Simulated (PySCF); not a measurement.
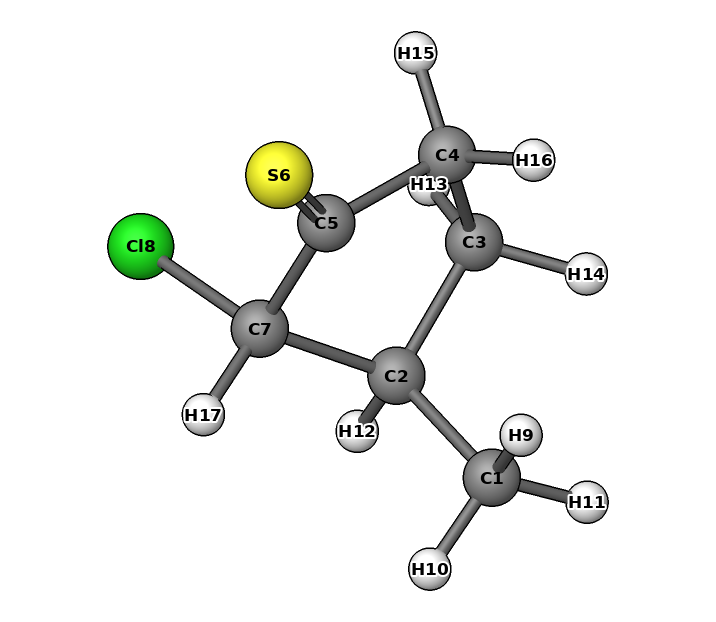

The questions are on isotropic NMR shieldings of the C atoms. Geometry: a frame of a GFN2-xTB molecular-dynamics simulation, not a minimum. Level of theory: GIAO PBE0/pcSseg-1 NMR shielding, non-relativistic, gas phase (PySCF 2.14.0).

### Which C atom is the most shielded (lowest chemical shift)?

C1 (165.4 ppm).

### Which C atom is the least shielded (highest chemical shift)?

C5 (−107.7 ppm).

### How wide is the range of C shifts?

273.1 ppm.

Give the isotropic NMR shieldings of the C atoms atom by atom.

```csv
atom,σ (ppm)
C1,165.4
C2,134.5
C3,147.0
C4,130.0
C5,−107.7
C7,107.3
```

The PBE0/pcSseg-1 NMR shielding run behind this (17 atoms in its input) needed 31 s on one thread of Intel Xeon Platinum 8488C, with a peak memory of 0.86 GiB. The host was shared with other jobs.
